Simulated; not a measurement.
# Geometry relaxation of BH₂Cl₂F

- system: BH₂Cl₂F
- method: RKS B3LYP/6-31G*

The input holds or restrains some coordinates. It belongs to a series of runs on one base structure; here: pulled along the bonds that form and break, towards end A.

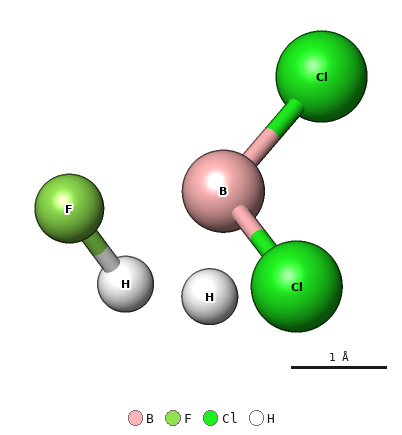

Figure 1. The input geometry (ball-and-stick view, seen at a tilt). Bond lengths as drawn: B–Cl 1.86 Å and F–H 1.17 Å.

### Summary

- outcome: converged under the restraints of the input
- total energy: −28473.8241 eV
- mean-field energy: −28473.8241 eV
- largest force (length of the vector) at the end, held atoms and coordinates included: 1.529 eV/Å
- hardware: 1 thread of AMD EPYC (Zen 3), 32 GiB of memory available, shared host
- wall time: 22 s
- peak memory: 0.15 GiB

### The input
```yaml
crystal:
  periodic: [false, false, false]
  atoms:
    - { symbol: B, position_ang: [0.0, 0.0, 0.0] }
    - { symbol: F, position_ang: [0.0, 0.0, 1.67] }
    - { symbol: Cl, position_ang: [1.6108, 0.0, -0.93] }
    - { symbol: Cl, position_ang: [-1.6108, 0.0, -0.93] }
    - { symbol: H, position_ang: [0.0623, -1.4126, 0.4698] }
    - { symbol: H, position_ang: [0.0491, -1.1133, 1.3144] }
basis:
  gaussian: { orbitals: "6-31G*" }
hamiltonian:
  xc: b3lyp
relax:
  f_tol: 0.15
  max_steps: 25
  restrain:
    - { distance: [0, 4], at: 2.39, k: 30.0 }
    - { distance: [5, 1], at: 2.12, k: 30.0 }
    - { distance: [0, 1], at: 1.32, k: 30.0 }
    - { distance: [5, 4], at: 0.66, k: 30.0 }
output:
  orbitals: {}
```

Run as:
```bash
dft run input.yaml --threads 1 --pin off --max-ram 2048MiB --backend cpu --events-out ev --progress --plain --runs-dir out
```

### The program's output
```
The last accepted step is kept in [file] (removed where the run ends without a failure and the disk answers)
Engine: dft, x86_64-unknown-linux-gnu
Functional definition: B3LYP
  parameter a0 = 0.2
  parameter ax = 0.72
  parameter ac = 0.81
  exchange = (1 - a0 - ax)*slater_x + ax*b88_x + a0*exact_x
  correlation = (1 - ac)*vwn_rpa_c + ac*lyp_c
748 factors; integrals over basis functions are off by at most 6.6e-4 eV
mean field evaluation 1: about -28468.9488 eV, gradient 2.7e1 eV
mean field evaluation 2: about -28466.2381 eV, gradient 4.9e1 eV
mean field evaluation 4: about -28470.3468 eV, gradient 1.5e0 eV
mean field evaluation 8: about -28470.3668 eV, gradient 1.4e-2 eV
mean field -28470.36683569 eV, -1046.2666833040 hartree, gradient 1.1e-5 eV, S^2 0.000000; 0 other end points of the search recorded, 0 dependent functions left out
the calculation of the forces begins
reference -28470.36702523 eV, -1046.2666902692 hartree; 25, 25 occupied and 47, 47 virtual orbitals, 748 factors
relax step   1: F+E_penalty+E_count = -28470.36683569 eV  Δ(F+E_penalty+E_count) = +0.000e0 eV  max|allowed force component| = 3.777e0 eV/Å  E_restraint = 28.36951395 eV  max|allowed force component, restraints' pulls added| = 3.091e1 eV/Å  Δτ_max = 0.0000 Å  (26 SCF iters, accepted)
  distance B 0 - H 4 = 1.4900 Å
  distance H 5 - F 1 = 1.1697 Å
  distance B 0 - F 1 = 1.6700 Å
  distance H 5 - H 4 = 0.8962 Å
these checks for a lower state are left out or cut short: starts, cluster_reference, orbital_swaps, neighbouring_geometries, increment
748 factors; integrals over basis functions are off by at most 8.6e-4 eV
mean field evaluation 16: about -28470.1622 eV, gradient 1.3e1 eV
mean field -28471.38635343 eV, -1046.3041498896 hartree, gradient 1.9e-5 eV, S^2 0.000000; 0 other end points of the search recorded, 0 dependent functions left out
the calculation of the forces begins
reference -28471.38654375 eV, -1046.3041568839 hartree; 25, 25 occupied and 47, 47 virtual orbitals, 748 factors
relax step   2: F+E_penalty+E_count = -28471.38635343 eV  Δ(F+E_penalty+E_count) = -1.020e0 eV  max|allowed force component| = 3.620e0 eV/Å  E_restraint = 13.13634344 eV  max|allowed force component, restraints' pulls added| = 2.249e1 eV/Å  Δτ_max = 0.1948 Å  (33 SCF iters, accepted)
  distance B 0 - H 4 = 1.7966 Å
  distance H 5 - F 1 = 1.4621 Å
  distance B 0 - F 1 = 1.5950 Å
  distance H 5 - H 4 = 0.7835 Å
these checks for a lower state are left out or cut short: starts, cluster_reference, orbital_swaps, neighbouring_geometries, increment
748 factors; integrals over basis functions are off by at most 8.9e-4 eV
mean field -28472.60392064 eV, -1046.3488946592 hartree, gradient 1.0e-5 eV, S^2 0.000000; 0 other end points of the search recorded, 0 dependent functions left out
the calculation of the forces begins
reference -28472.60410999 eV, -1046.3489016179 hartree; 25, 25 occupied and 47, 47 virtual orbitals, 748 factors
relax step   3: F+E_penalty+E_count = -28472.60392064 eV  Δ(F+E_penalty+E_count) = -1.218e0 eV  max|allowed force component| = 4.196e0 eV/Å  E_restraint = 3.36292659 eV  max|allowed force component, restraints' pulls added| = 1.098e1 eV/Å  Δτ_max = 0.1949 Å  (33 SCF iters, accepted)
  distance B 0 - H 4 = 2.0725 Å
  distance H 5 - F 1 = 1.7956 Å
  distance B 0 - F 1 = 1.4533 Å
  distance H 5 - H 4 = 0.6810 Å
these checks for a lower state are left out or cut short: starts, cluster_reference, orbital_swaps, neighbouring_geometries, increment
748 factors; integrals over basis functions are off by at most 1.1e-3 eV
mean field evaluation 32: about -28473.0924 eV, gradient 9.9e0 eV
mean field -28473.42239096 eV, -1046.3789728890 hartree, gradient 1.8e-5 eV, S^2 0.000000; 0 other end points of the search recorded, 0 dependent functions left out
the calculation of the forces begins
reference -28473.42258255 eV, -1046.3789799296 hartree; 25, 25 occupied and 47, 47 virtual orbitals, 748 factors
relax step   4: F+E_penalty+E_count = -28473.42239096 eV  Δ(F+E_penalty+E_count) = -8.185e-1 eV  max|allowed force component| = 2.017e0 eV/Å  E_restraint = 0.17233664 eV  max|allowed force component, restraints' pulls added| = 3.487e0 eV/Å  Δτ_max = 0.1932 Å  (26 SCF iters, accepted)
  distance B 0 - H 4 = 2.3054 Å
  distance H 5 - F 1 = 2.0628 Å
  distance B 0 - F 1 = 1.3052 Å
  distance H 5 - H 4 = 0.6892 Å
these checks for a lower state are left out or cut short: starts, cluster_reference, orbital_swaps, neighbouring_geometries, increment
748 factors; integrals over basis functions are off by at most 8.8e-4 eV
mean field -28473.70936845 eV, -1046.3895191171 hartree, gradient 1.3e-5 eV, S^2 0.000000; 0 other end points of the search recorded, 0 dependent functions left out
the calculation of the forces begins
reference -28473.70955939 eV, -1046.3895261340 hartree; 25, 25 occupied and 47, 47 virtual orbitals, 748 factors
relax step   5: F+E_penalty+E_count = -28473.70936845 eV  Δ(F+E_penalty+E_count) = -2.870e-1 eV  max|allowed force component| = 1.185e0 eV/Å  E_restraint = 0.08900035 eV  max|allowed force component, restraints' pulls added| = 2.396e0 eV/Å  Δτ_max = 0.2000 Å  (32 SCF iters, accepted)
  distance B 0 - H 4 = 2.3416 Å
  distance H 5 - F 1 = 2.1108 Å
  distance B 0 - F 1 = 1.3147 Å
  distance H 5 - H 4 = 0.7190 Å
these checks for a lower state are left out or cut short: starts, cluster_reference, orbital_swaps, neighbouring_geometries, increment
748 factors; integrals over basis functions are off by at most 9.4e-4 eV
mean field -28473.75326211 eV, -1046.3911321796 hartree, gradient 1.4e-5 eV, S^2 0.000000; 0 other end points of the search recorded, 0 dependent functions left out
the calculation of the forces begins
reference -28473.75345692 eV, -1046.3911393384 hartree; 25, 25 occupied and 47, 47 virtual orbitals, 748 factors
relax step   6: F+E_penalty+E_count = -28473.75326211 eV  Δ(F+E_penalty+E_count) = -4.389e-2 eV  max|allowed force component| = 9.481e-1 eV/Å  E_restraint = 0.18940298 eV  max|allowed force component, restraints' pulls added| = 3.779e0 eV/Å  Δτ_max = 0.1959 Å  (33 SCF iters, rejected (line search))
  distance B 0 - H 4 = 2.4078 Å
  distance H 5 - F 1 = 2.1485 Å
  distance B 0 - F 1 = 1.3239 Å
  distance H 5 - H 4 = 0.7672 Å
these checks for a lower state are left out or cut short: starts, cluster_reference, orbital_swaps, neighbouring_geometries, increment
748 factors; integrals over basis functions are off by at most 9.6e-4 eV
mean field -28473.80374687 eV, -1046.3929874601 hartree, gradient 1.4e-5 eV, S^2 0.000000; 0 other end points of the search recorded, 0 dependent functions left out
the calculation of the forces begins
reference -28473.80393858 eV, -1046.3929945054 hartree; 25, 25 occupied and 47, 47 virtual orbitals, 748 factors
relax step   7: F+E_penalty+E_count = -28473.80374687 eV  Δ(F+E_penalty+E_count) = -9.438e-2 eV  max|allowed force component| = 9.321e-1 eV/Å  E_restraint = 0.04429667 eV  max|allowed force component, restraints' pulls added| = 8.416e-1 eV/Å  Δτ_max = 0.0980 Å  (27 SCF iters, accepted)
  distance B 0 - H 4 = 2.3872 Å
  distance H 5 - F 1 = 2.1269 Å
  distance B 0 - F 1 = 1.3154 Å
  distance H 5 - H 4 = 0.7136 Å
these checks for a lower state are left out or cut short: starts, cluster_reference, orbital_swaps, neighbouring_geometries, increment
748 factors; integrals over basis functions are off by at most 9.9e-4 eV
mean field evaluation 64: about -28473.8238 eV, gradient 8.2e-2 eV
mean field -28473.82386678 eV, -1046.3937268533 hartree, gradient 1.2e-5 eV, S^2 0.000000; 0 other end points of the search recorded, 0 dependent functions left out
the calculation of the forces begins
reference -28473.82405853 eV, -1046.3937338999 hartree; 25, 25 occupied and 47, 47 virtual orbitals, 748 factors
relax step   8: F+E_penalty+E_count = -28473.82386678 eV  Δ(F+E_penalty+E_count) = -2.012e-2 eV  max|allowed force component| = 1.223e0 eV/Å  E_restraint = 0.03606404 eV  max|allowed force component, restraints' pulls added| = 3.160e-2 eV/Å  Δτ_max = 0.0644 Å  (27 SCF iters, accepted)
```

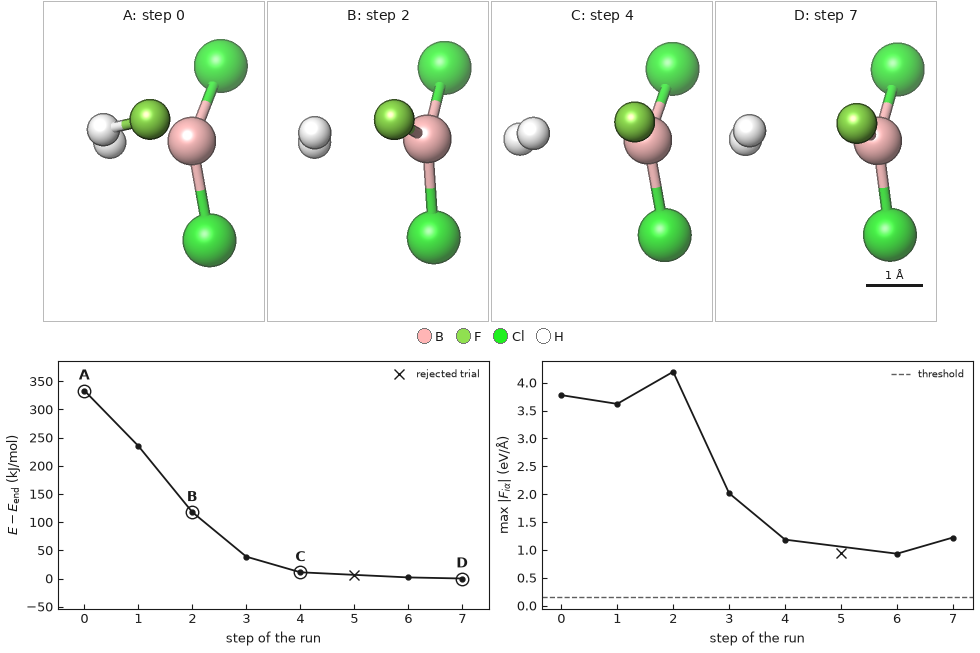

Figure 2. Frames of the restrained relaxation (ball-and-stick view, seen at a tilt) above the curves, on which the letters mark them (the first geometry is step 0 here and step 1 in the log).

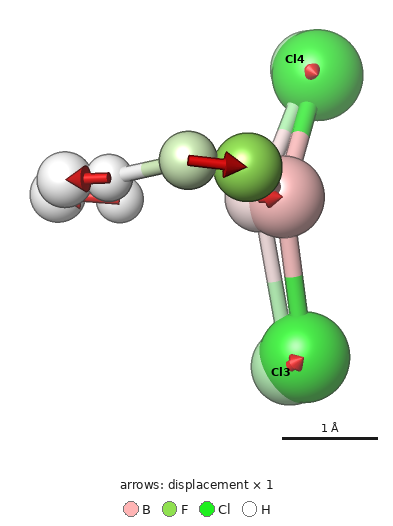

Figure 3. Start (faint) and end (solid) with the displacements as red arrows, at true length (ball-and-stick view, seen at a tilt). The two geometries are laid on each other by the best rigid fit. Over 7 geometry steps the energy falls by 333.6 kJ/mol. Largest force component: 3.8 eV/Å at the start, 1.2 eV/Å at the end. The line search rejected the trial step at point 5 (counted from 0) and went back. H5 moves most after the best rigid fit: 0.65 Å. By element the largest moves are H 0.65 Å, F 0.64 Å, B 0.27 Å, Cl 0.21 Å. Distances before and after: F2–H6 1.170 → 2.131 Å, B1–F2 1.670 → 1.319 Å, H5–H6 0.896 → 0.706 Å, B1–Cl4 1.860 → 1.755 Å. (Atoms are counted from 1 in the order of the input.)

```
  distance B 0 - H 4 = 2.4006 Å
  distance H 5 - F 1 = 2.1315 Å
  distance B 0 - F 1 = 1.3185 Å
  distance H 5 - H 4 = 0.7065 Å
748 factors; integrals over basis functions are off by at most 9.9e-4 eV
mean field -28473.82386678 eV, -1046.3937268533 hartree, gradient 1.2e-5 eV, S^2 0.000000; 1 other end points of the search recorded, 0 dependent functions left out
the calculation of the forces begins
reference -28473.82405853 eV, -1046.3937338999 hartree; 25, 25 occupied and 47, 47 virtual orbitals, 748 factors
Total energy: -28473.82405853 eV, -1046.3937338999 hartree
Atom 0 at     0.001427     0.277196    -0.001071 Å, force    -0.004229     0.337142    -0.074517 eV/Å
Atom 1 at     0.002656     0.482187     1.301409 Å, force    -0.009788     0.333889    -0.052162 eV/Å
Atom 2 at     1.527709     0.224491    -0.865802 Å, force     0.003108     0.000094     0.008278 eV/Å
Atom 3 at    -1.527960     0.155511    -0.853066 Å, force    -0.004326    -0.000321     0.009894 eV/Å
Atom 4 at     0.052972    -2.016645     0.704843 Å, force     0.005263    -1.047434    -1.114038 eV/Å
Atom 5 at     0.054597    -1.648640     1.307888 Å, force     0.009972     0.376630     1.222545 eV/Å
Dipole moment:     0.000622    -0.031735     0.038437 e Å
```

### Trajectory as extended XYZ (Å, eV, eV/Å), 8 frames, from step=1 to step=8
```
6
Properties=species:S:1:pos:R:3:forces:R:3 step=1 energy=-28470.36684
B     0.0000    0.0000    0.0000    0.1186  -3.7126   0.2074
F     0.0000    0.0000    1.6700   -0.1262   3.7770  -0.0931
Cl    1.6108    0.0000   -0.9300   -1.5541   0.9520   1.1249
Cl   -1.6108    0.0000   -0.9300    1.6570   0.8058   1.2606
H     0.0623   -1.4126    0.4698   -0.0852  -1.0912  -1.3916
H     0.0491   -1.1133    1.3144   -0.0101  -0.7309  -1.1083
6
Properties=species:S:1:pos:R:3:forces:R:3 step=2 energy=-28471.38635
B    -0.0040    0.1261    0.0276    0.0738  -1.5602   1.9668
F    -0.0066    0.1633    1.6221   -0.1012   3.0966  -3.6198
Cl    1.5926    0.0141   -0.9159   -1.8350   0.7347   1.3092
Cl   -1.5937    0.0122   -0.9155    1.8315   0.6453   1.3582
H     0.0687   -1.5952    0.5372   -0.0063  -1.1047   0.2228
H     0.0544   -1.2463    1.2387    0.0373  -1.8118  -1.2371
6
Properties=species:S:1:pos:R:3:forces:R:3 step=3 energy=-28472.60392
B    -0.0086    0.2681    0.0760    0.0807  -1.2465   1.4836
F    -0.0134    0.3337    1.5278   -0.0211   1.4803  -4.1958
Cl    1.5649    0.0212   -0.8955   -1.6764   0.8483   1.3602
Cl   -1.5675    0.0186   -0.8956    1.5937   0.7788   1.3429
H     0.0745   -1.7386    0.5876    0.0608  -2.0446  -2.2265
H     0.0615   -1.4290    1.1940   -0.0377   0.1837   2.2356
6
Properties=species:S:1:pos:R:3:forces:R:3 step=4 energy=-28473.42239
B    -0.0119    0.3604    0.0941    0.1195  -1.5126  -2.0022
F    -0.0170    0.4734    1.3944    0.0061   0.9609  -0.1308
Cl    1.5338    0.0557   -0.8618   -1.0916   0.7993   0.9939
Cl   -1.5400    0.0508   -0.8632    0.9623   0.7333   0.9311
H     0.0799   -1.8855    0.6064    0.0453  -1.4030  -1.8088
H     0.0666   -1.5807    1.2243   -0.0415   0.4221   2.0168
6
Properties=species:S:1:pos:R:3:forces:R:3 step=5 energy=-28473.70937
B     0.0063    0.1971    0.0712   -0.0906   1.0404  -1.1847
F    -0.0100    0.5622    1.3341    0.0795  -0.0485   0.0450
Cl    1.5391    0.1919   -0.8526   -0.5018  -0.1684   0.5054
Cl   -1.5327    0.1253   -0.8388    0.4947  -0.1644   0.4274
H     0.0349   -2.0606    0.6920   -0.0348  -0.8086  -0.5502
H     0.0737   -1.5419    1.1884    0.0530   0.1493   0.7571
6
Properties=species:S:1:pos:R:3:forces:R:3 step=6 energy=-28473.75326 accepted=F
B     0.0021    0.3488    0.0090   -0.0225  -0.7028  -0.3633
F    -0.0034    0.4836    1.3260    0.0407   0.6447  -0.6113
Cl    1.5592    0.1741   -0.8697   -0.8343   0.3743   0.4641
Cl   -1.5549    0.1061   -0.8519    0.7988   0.4001   0.3963
H     0.0488   -1.9745    0.6397    0.0241   0.0080   0.9481
H     0.0597   -1.6639    1.3411   -0.0068  -0.7244  -0.8339
6
Properties=species:S:1:pos:R:3:forces:R:3 step=7 energy=-28473.80375
B     0.0028    0.2508    0.0273   -0.0350   0.5553  -0.6840
F    -0.0037    0.5187    1.3151    0.0262   0.1843  -0.0136
Cl    1.5426    0.2099   -0.8591   -0.4179  -0.0504   0.2925
Cl   -1.5395    0.1411   -0.8483    0.4117  -0.0392   0.2612
H     0.0381   -2.0403    0.6969   -0.0380  -0.9146  -0.7882
H     0.0712   -1.6062    1.2623    0.0529   0.2647   0.9321
6
Properties=species:S:1:pos:R:3:forces:R:3 step=8 energy=-28473.82387
B     0.0014    0.2772   -0.0011   -0.0042   0.3371  -0.0745
F     0.0027    0.4822    1.3014   -0.0098   0.3339  -0.0522
Cl    1.5277    0.2245   -0.8658    0.0031   0.0001   0.0083
Cl   -1.5280    0.1555   -0.8531   -0.0043  -0.0003   0.0099
H     0.0530   -2.0166    0.7048    0.0053  -1.0474  -1.1140
H     0.0546   -1.6486    1.3079    0.0100   0.3766   1.2225
```

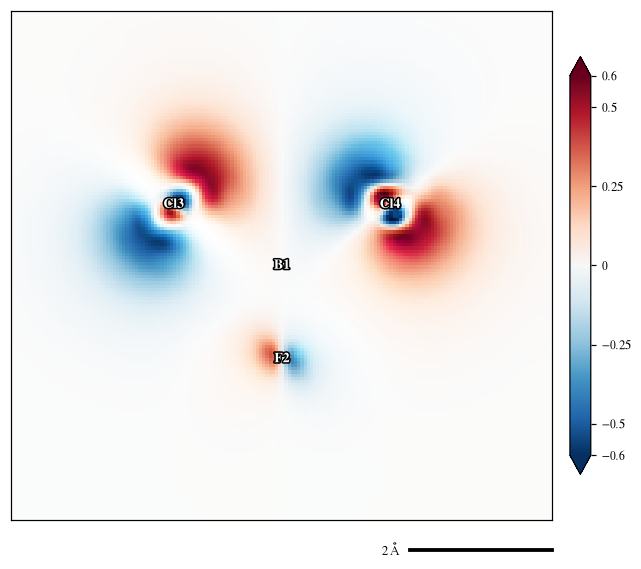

Figure 4. One frontier orbital on the plane of atoms F2, B1 and Cl4 (values in Å⁻³ᐟ²; the overall sign is arbitrary). The HOMO, at −8.99 eV.

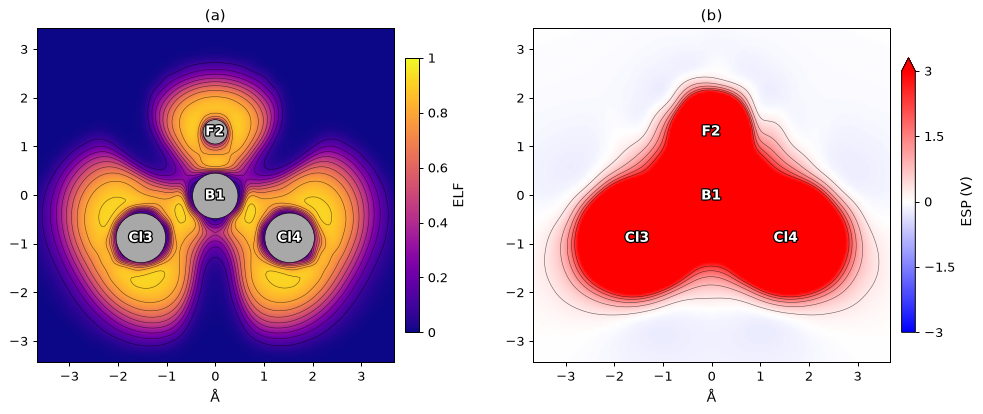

Figure 5. (a) electron localisation function; (b) molecular electrostatic potential on the plane of atoms Cl3, B1 and Cl4. Grey discs, where drawn, cover atomic cores. B–Cl (1.75 Å): the ELF peaks at about 0.90 between the atoms, which marks a polar covalent bond. The potential has no marked negative region in this plane.

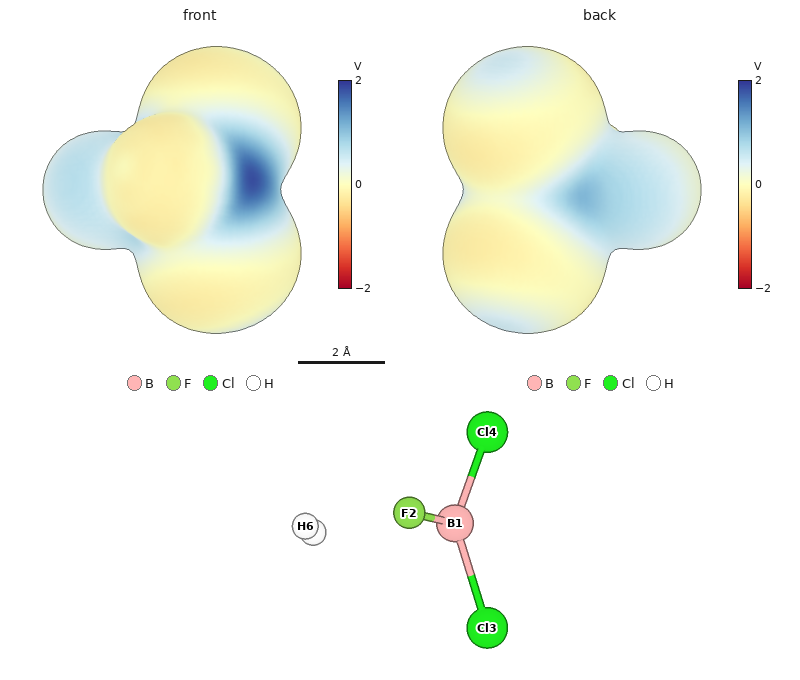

Figure 6. The molecular electrostatic potential painted on the density surface at 0.002 e/bohr³, seen at a tilt and from behind; the colour scale runs from red (negative) to blue (positive). The bare structure is drawn below in the same view.
